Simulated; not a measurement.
# Run report: Zn5Se8, single-point calculation

Zn5Se8 (P1, 13 atoms in the cell), computed with DFT, PBE, plane waves, PAW, no spin polarisation.

The structure was built on a prototype by a generator; it need not be a known phase. Figures and captions count atoms from 1; the log counts them from 0 in places.

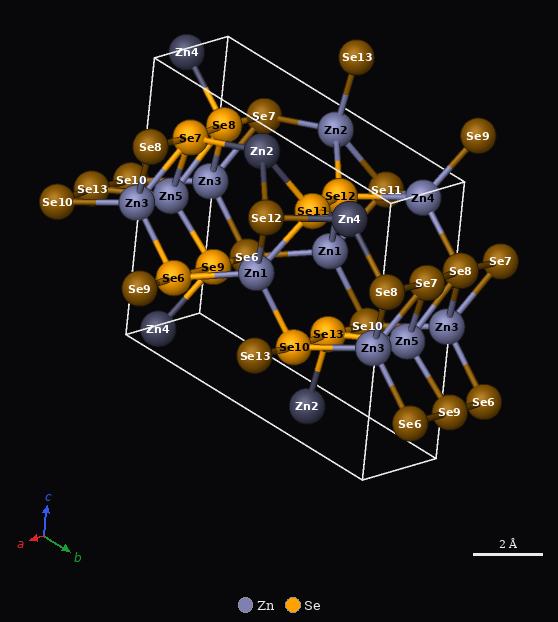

Figure 1. The structure (ball-and-stick view of the reduced cell, seen slightly off an axis; neighbours outside the cell are drawn fainter; atoms are numbered from 1 in the order of the input).

## Key numbers

- outcome: converged
- space group (tolerance 0.01 Å): P1 (1)
- electrons treated: 188
- free energy: −60352.0083 eV
- Fermi energy: 6.758 eV
- gap on the k-point mesh: none (metallic)
- pressure: 0.41 GPa
- largest force (length of the vector): 0.266 eV/Å
- hardware: 4 threads of Intel Xeon (Sapphire Rapids), 32 GiB of memory available, shared host
- wall time: 42 s (CPU time 2.8 min)
- peak memory: 2.4 GiB

Settings chosen away from the usual ones: basis.xc_grid set to 4; scf.lower_state_search set to off; basis.ecutrho_ratio set to 4.

## The input
```yaml
crystal:
  lattice:
    - [-0.8718, 4.528711, -6.767357]
    - [-5.216975, 0.914992, -6.800512]
    - [-6.137026, 5.382888, 0.021028]
  atoms:
    - { symbol: Zn, position: [0.5118429489, 0.0068627196, 0.4915612318] }
    - { symbol: Zn, position: [0.1776129328, 0.8891826154, 0.497772972] }
    - { symbol: Zn, position: [0.5144200872, 0.0193358687, 0.9837883218] }
    - { symbol: Zn, position: [0.3874786004, 0.6799576113, 0.9331844553] }
    - { symbol: Zn, position: [0.0234402649, 0.5322725583, 0.9702306582] }
    - { symbol: Se, position: [0.6461845215, 0.0794913979, 0.1447822085] }
    - { symbol: Se, position: [0.1091682712, 0.1108783715, 0.1449721468] }
    - { symbol: Se, position: [0.6143179593, 0.6064664515, 0.1329860778] }
    - { symbol: Se, position: [0.1350892748, 0.5851802322, 0.1539239349] }
    - { symbol: Se, position: [0.5790755083, 0.1466624048, 0.6309761528] }
    - { symbol: Se, position: [0.0974158642, 0.1200097571, 0.6572852228] }
    - { symbol: Se, position: [0.6213080439, 0.5961153034, 0.6245676288] }
    - { symbol: Se, position: [0.0847844157, 0.6349998659, 0.6237637547] }
basis:
  ecutwfc: 420
  xc_grid: 4
  ecutrho_ratio: 4
kpoints:
  mp_grid: { grid: [5, 5, 5] }
hamiltonian:
  xc: pbe
scf:
  occupations: { method: gaussian, width: 0.1 }
  lower_state_search: "off"
output:
  forces: true
  eigenvalues: true
  stress: true
```

Command:
```bash
dft run input.yaml --threads 4 --pin off --max-ram 9216MiB --backend cpu --events-out ev --progress --plain --runs-dir out
```

## Log
```
Engine: dft, x86_64-unknown-linux-gnu
Pseudopotentials: kind: paw
Pseudopotential: Zn, paw, valence charge 12, recommended cutoff 420 eV (normal), Zn.paw
Pseudopotential: Se, paw, valence charge 16, recommended cutoff 420 eV (normal), Se.paw
Functional definition: PBE
  parameter kappa = 0.804
  parameter beta = 0.06672455060314922
  exchange = pbe_x(kappa = kappa, mu = beta*pi^2/3)
  correlation = pbe_c(beta = beta)
Crystal: 13 atoms, lattice volume = 309.615 Å³
Basis set: ecut = 420 eV, 6089 PW (Γ), exchange–correlation on 240×240×240 points (64 copies of the dense FFT grid, shifted against one another)
Bands: 113, of which v1, the nominal top of the filled ones, is band 94 counted from 1 (93 counted from 0)
Symmetry: 1 space group operations
Space group: P1 (ITA 1), of the structure as read, at distance tolerance 6.8e-5 Å
k-points: 63 of 125 (time reversal used)
Non-local potential: Zn, projectors of the file, l = 0: 2, l = 1: 2, l = 2: 3, l = 3: 1
Non-local potential: Se, projectors of the file, l = 0: 2, l = 1: 2, l = 2: 3, l = 3: 1
PAW form: soft (Blöchl's): semilocal exchange-correlation on the pseudo side does not see the compensation charge
PAW one-centre angular grid: Zn, 590 points (default); XC on 64 Gauss nodes
PAW one-centre angular grid: Se, 590 points (default); XC on 64 Gauss nodes
Initial density: superposition of atomic densities (neutral atoms: chi_scale 0, normalization atom), corrected by the library's trained network
Initial wavefunctions: pseudopotential atomic-orbital guess
Functional: x = pbe(κ = 0.804, μ = 0.2195149727645171), c = pbe(β = 0.06672455060314922)
SCF iter   1: F=—  HF=-60352.083569 eV  |F-HF|=—  |Δ(HF+E_count)|=         —  Δρ=5.72e-3  dr2=4.79e-1  ethr=1.77e-3  ⟨swp⟩=5.6  Hψ=26465  notcnv=0  defer=252
preconditioner: auto → LDOS  [metal: Δε(μ)=0.006 eV  Ē_g=10.454 eV  σ=0.100 eV  W_gap=0.03  n_scr=86 (ndim 8)  ℏωp=21.9 eV  f_vac=0.109  D(μ)=5.10/eV (n_scr^D=24)  β→1.0]
SCF iter   2: F=—  HF=-60352.103854 eV  |F-HF|=—  |Δ(HF+E_count)|=   2.03e-2  Δρ=8.77e-3  dr2=1.18e0  ethr=2.55e-4  ⟨swp⟩=2.0  Hψ=8954  notcnv=0  defer=797  recentre
SCF iter   3: F=—  HF=-60352.024692 eV  |F-HF|=—  |Δ(HF+E_count)|=   7.92e-2  Δρ=3.16e-3  dr2=1.46e-1  ethr=2.55e-4  ⟨swp⟩=2.0  Hψ=8501  notcnv=0  defer=797
SCF iter   4: F=—  HF=-60352.008908 eV  |F-HF|=—  |Δ(HF+E_count)|=   1.58e-2  Δρ=7.14e-4  dr2=7.03e-3  ethr=7.76e-5  ⟨swp⟩=1.4  Hψ=7683  notcnv=0  defer=715
SCF iter   5: F=—  HF=-60352.008264 eV  |F-HF|=—  |Δ(HF+E_count)|=   6.44e-4  Δρ=2.42e-4  dr2=8.29e-4  ethr=3.74e-6  ⟨swp⟩=1.6  Hψ=7049  notcnv=0  defer=707
SCF iter   6: F=—  HF=-60352.008208 eV  |F-HF|=—  |Δ(HF+E_count)|=   5.59e-5  Δρ=7.20e-5  dr2=3.19e-5  ethr=4.41e-7  ⟨swp⟩=1.9  Hψ=6615  notcnv=0  defer=707
SCF iter   7: F=—  HF=-60352.008318 eV  |F-HF|=—  |Δ(HF+E_count)|=   1.10e-4  Δρ=3.46e-5  dr2=9.10e-6  ethr=1.70e-8  ⟨swp⟩=2.2  Hψ=8355  notcnv=0  defer=707
SCF iter   8: F=—  HF=-60352.008318 eV  |F-HF|=—  |Δ(HF+E_count)|=   4.16e-7  Δρ=8.69e-6  dr2=5.13e-7  ethr=4.84e-9  ⟨swp⟩=2.0  Hψ=9099  notcnv=0  defer=707
SCF iter   9: F=—  HF=-60352.008318 eV  |F-HF|=—  |Δ(HF+E_count)|=   5.92e-8  Δρ=4.26e-6  dr2=1.95e-7  ethr=5.32e-11  ⟨swp⟩=10.0  Hψ=34776  notcnv=0
SCF iter  10: F=-60352.008318 eV  HF=-60352.008318 eV  |F-HF|=1.38e-8  |Δ(HF+E_count)|=   2.68e-9  Δρ=1.71e-6  dr2=1.79e-8  ethr=5.32e-11  ⟨swp⟩=3.5  Hψ=19353  notcnv=0
SCF 1 converged in 10 iterations: F = -60352.008318 eV  dr2 = 1.79e-8
  greatest PAW one-centre occupation: 1.000 electrons in one spin orbital (limit 2), on the Se atom at site 7 (counted from 0), in its partial waves of l = 2
```

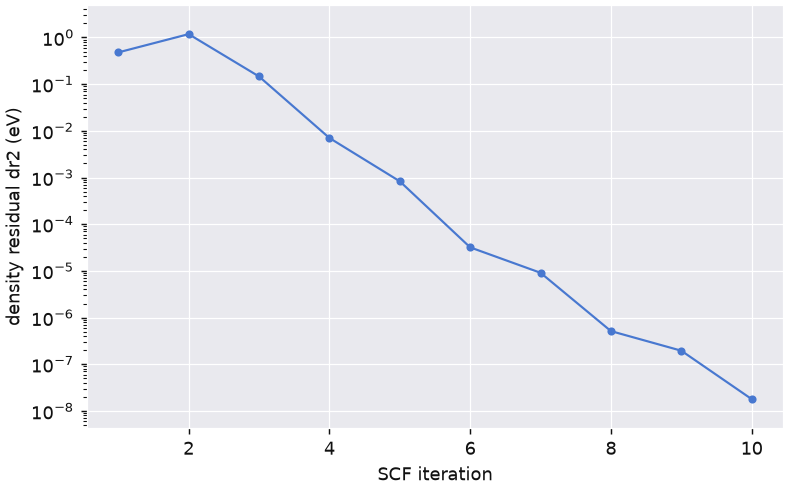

Figure 2. Convergence of the self-consistent field: density residual dr2 against the SCF iteration. The residual comes down, with one marked jump up, by a factor of about 2.5, at step 2.

```
SCF converged after 10 iterations
Free energy (F): -60352.008318 eV
Harris-Foulkes:  -60352.008318 eV  (|F-HF|=1.38e-8)
Internal energy: -60351.966429 eV  (E = F + TS)
E sigma→0 (E₀):  -60351.987374 eV
Entropy (-TS):   -0.041888 eV (-3.222 meV/atom)
Fermi energy:    6.758304 eV
--- Per-component energies (eV) ---
  E_band       = -3143.376395
  E_kinetic    = 1594.505807
  E_local      = -29808.836635  (includes V_loc(G=0)·N_el)
  E_nonlocal   = -1690.100300
  E_hartree    = 14020.029435
  E_xc         = -1514.830318
  E_vxc        = -1038.668018  (∫ρ·V_xc dr)
  E_paw        = -24433.438230  (= ΣΔE_a)
  E_vpaw       = -240.329814  (= ΣTr[D̂ρ^β])
  E_aug_tail   = -0.006447  (compensation charges beyond the density's cutoff)
  E_ewald      = -18519.289741
  E_smearing   = -0.041888  (= −TS)
  E_closure    = -0.000000  (closes the sum)
  Σ components = -60352.008318   (vs F -60352.008318, Δ=0.00e0)
--- Forces (eV/Å), atoms counted from 1 ---
  atom   1  Zn     0.00320165    -0.00924278     0.23366004
  atom   2  Zn     0.00893944     0.06513313    -0.18651900
  atom   3  Zn     0.00579301    -0.00336519     0.26581803
  atom   4  Zn    -0.00563708    -0.04081374    -0.17725974
  atom   5  Zn    -0.00139562     0.01578500     0.25356049
  atom   6  Se     0.15258564     0.08984532    -0.09738214
  atom   7  Se    -0.00135695    -0.03487237    -0.14995036
  atom   8  Se    -0.01291407     0.01951194    -0.15019446
  atom   9  Se    -0.14738859    -0.06428647     0.04947174
  atom  10  Se    -0.18418057    -0.07703686    -0.10255843
  atom  11  Se    -0.05249332     0.05648012    -0.01271962
  atom  12  Se     0.05397509    -0.07634829     0.02083082
  atom  13  Se     0.18089040     0.05921771     0.05327514
  max |Σ_I F_I| component: 3.25e-5 eV/Å
--- Stress (GPa, compression-positive) ---
        1.166546       1.216347       0.017808
        1.216347       0.670443       0.011528
        0.017808       0.011528      -0.597240
  P = ⅓ Tr σ = 0.4132 GPa (4.132 kbar)
--- Band table (eV; the first three rows and the last of 63) ---
  k-point 0: bands = ["-40.7601", "-40.7584", "-40.7299", "-40.7279", "-40.6955", "-40.6943", "-40.6840", "-40.6819", "-40.6693", "-40.6686", "-40.6307", "-40.6160", "-40.6152", "-40.6092", "-40.6068", "-40.6034", "-40.5704", "-40.5675", "-40.5635", "-40.5606", "-40.5340", "-40.5285", "-40.4975", "-40.4971", "-40.4903", "-40.4899", "-40.4463", "-40.4461", "-40.4358", "-40.4341", "-40.4304", "-40.4006", "-40.3778", "-40.3718", "-40.3597", "-40.3544", "-40.2156", "-40.2149", "-40.2109", "-40.2102", "-7.1500", "-6.6116", "-6.5787", "-6.5227", "-4.7374", "-4.6065", "-4.5083", "-4.3191", "-0.3996", "-0.2271", "-0.1700", "-0.0988", "-0.0495", "-0.0427", "0.0060", "0.0737", "0.1498", "0.1838", "0.2383", "0.3050", "0.3070", "0.3347", "0.3658", "0.4236", "0.4273", "0.4322", "0.4517", "0.4621", "0.4850", "0.5087", "0.5252", "0.5437", "0.6798", "0.8038", "1.5630", "1.5633", "1.6525", "1.9563", "1.9682", "2.4190", "4.1158", "4.2401", "4.6322", "4.6778", "5.0782", "5.2849", "5.4795", "5.5162", "5.7456", "5.7628", "6.1023", "6.6480", "6.6914", "7.8072", "8.9133", "9.1150", "9.2645", "9.3788", "9.7294", "9.9280", "10.0313", "10.2720", "10.3449", "10.9469", "10.9591", "11.2185", "12.1361", "12.2898", "12.7462", "13.0065", "13.0600", "14.7080", "15.2432"]
  k-point 1: bands = ["-40.7601", "-40.7584", "-40.7299", "-40.7279", "-40.6955", "-40.6943", "-40.6840", "-40.6819", "-40.6693", "-40.6686", "-40.6307", "-40.6160", "-40.6152", "-40.6092", "-40.6068", "-40.6034", "-40.5704", "-40.5675", "-40.5635", "-40.5606", "-40.5340", "-40.5285", "-40.4975", "-40.4971", "-40.4903", "-40.4899", "-40.4463", "-40.4461", "-40.4358", "-40.4341", "-40.4304", "-40.4006", "-40.3778", "-40.3718", "-40.3597", "-40.3544", "-40.2156", "-40.2149", "-40.2109", "-40.2102", "-7.1037", "-6.6606", "-6.5838", "-6.5302", "-4.7237", "-4.6079", "-4.5144", "-4.3277", "-0.3992", "-0.2252", "-0.1756", "-0.0987", "-0.0624", "-0.0342", "0.0187", "0.0715", "0.1401", "0.1835", "0.2371", "0.2715", "0.3089", "0.3282", "0.3704", "0.4056", "0.4262", "0.4391", "0.4436", "0.4701", "0.4836", "0.5041", "0.5172", "0.5413", "0.6631", "0.9733", "1.6148", "1.6835", "1.7523", "1.9486", "2.1161", "2.4038", "3.8212", "4.0497", "4.5571", "4.5932", "4.7909", "5.1451", "5.3468", "5.5632", "5.6428", "5.7869", "6.0438", "6.5186", "6.6149", "8.3498", "9.1138", "9.3970", "9.5601", "9.6140", "9.9568", "10.0267", "10.1247", "10.2761", "10.3353", "11.0988", "11.2470", "11.3715", "12.0641", "12.2494", "12.8951", "13.1412", "13.2118", "14.0752", "14.7512"]
  k-point 2: bands = ["-40.7601", "-40.7584", "-40.7299", "-40.7279", "-40.6955", "-40.6943", "-40.6840", "-40.6819", "-40.6693", "-40.6686", "-40.6307", "-40.6160", "-40.6152", "-40.6092", "-40.6068", "-40.6034", "-40.5704", "-40.5675", "-40.5635", "-40.5606", "-40.5340", "-40.5285", "-40.4975", "-40.4971", "-40.4903", "-40.4899", "-40.4463", "-40.4461", "-40.4358", "-40.4341", "-40.4304", "-40.4006", "-40.3778", "-40.3718", "-40.3597", "-40.3544", "-40.2156", "-40.2149", "-40.2109", "-40.2102", "-6.9803", "-6.7994", "-6.5857", "-6.5376", "-4.6960", "-4.6149", "-4.5246", "-4.3423", "-0.3987", "-0.2220", "-0.1838", "-0.0978", "-0.0795", "-0.0283", "0.0333", "0.0783", "0.1244", "0.1824", "0.2227", "0.2475", "0.3071", "0.3304", "0.3771", "0.3965", "0.4140", "0.4284", "0.4448", "0.4759", "0.4855", "0.4985", "0.5279", "0.5405", "0.6376", "1.2075", "1.6794", "1.8580", "1.9239", "2.0903", "2.2716", "2.6555", "3.3549", "3.5571", "3.6817", "4.6941", "4.8116", "5.0928", "5.2238", "5.5052", "5.6414", "5.7452", "5.9564", "6.2275", "6.4788", "8.9858", "9.6039", "9.7320", "9.9158", "10.0025", "10.1259", "10.2665", "10.3059", "10.4545", "10.6450", "11.4973", "11.6887", "11.8762", "11.9589", "12.3421", "12.9454", "13.2161", "13.3592", "13.5933", "13.9429"]
  k-point 62: bands = ["-40.7580", "-40.7562", "-40.7297", "-40.7278", "-40.6977", "-40.6965", "-40.6836", "-40.6814", "-40.6698", "-40.6690", "-40.6228", "-40.6161", "-40.6153", "-40.6145", "-40.6073", "-40.6053", "-40.5704", "-40.5675", "-40.5636", "-40.5606", "-40.5323", "-40.5303", "-40.4975", "-40.4971", "-40.4903", "-40.4899", "-40.4463", "-40.4461", "-40.4353", "-40.4347", "-40.4252", "-40.4060", "-40.3771", "-40.3715", "-40.3596", "-40.3552", "-40.2156", "-40.2149", "-40.2110", "-40.2102", "-6.4114", "-6.2021", "-6.0904", "-5.9758", "-5.8350", "-5.4629", "-5.4458", "-5.3278", "-0.1908", "-0.1033", "-0.0534", "-0.0329", "-0.0196", "-0.0017", "0.0207", "0.0628", "0.0792", "0.1011", "0.2806", "0.3110", "0.3168", "0.3343", "0.3473", "0.4070", "0.4185", "0.4293", "0.4388", "0.4754", "0.4862", "0.4982", "0.5146", "0.5236", "0.5322", "1.6809", "2.2070", "2.3900", "2.7443", "3.3374", "3.6089", "3.9537", "4.2068", "4.2836", "4.3726", "4.4998", "4.5505", "4.6575", "4.9622", "5.2963", "5.4525", "5.6293", "5.6786", "5.9660", "6.2174", "6.4362", "6.6717", "6.7864", "6.8560", "9.4453", "9.6015", "10.3597", "10.4701", "11.0197", "11.6090", "11.9003", "12.2031", "12.2851", "12.5785", "12.9724", "13.1743", "13.3830", "13.7218", "13.8674", "14.3555"]
```

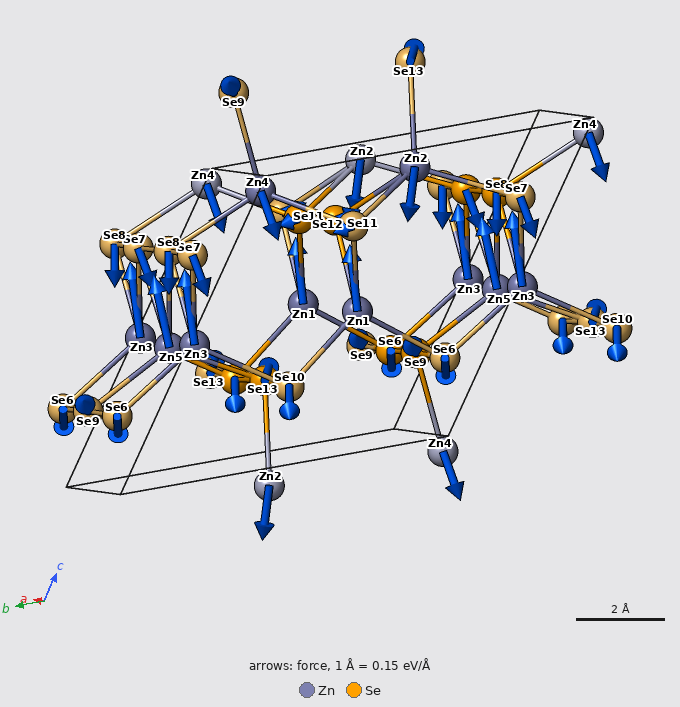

Figure 3. Forces on the atoms as blue arrows (ball-and-stick view of the reduced cell, seen at an oblique angle; neighbours outside the cell are drawn fainter; atoms are numbered from 1 in the order of the input). The largest act on Zn3 (0.27 eV/Å); Zn5 (0.25 eV/Å); Zn1 (0.23 eV/Å); Se10 (0.22 eV/Å), among others. The geometry is not a stationary point of this energy.

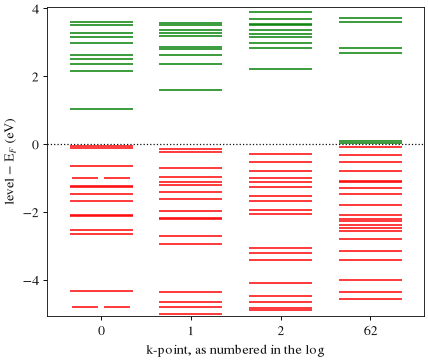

Figure 4. Kohn–Sham levels near the Fermi level (dotted) at the few k-points that the log prints; levels within 0.02 eV of each other stand side by side. The system is metallic on the full mesh.
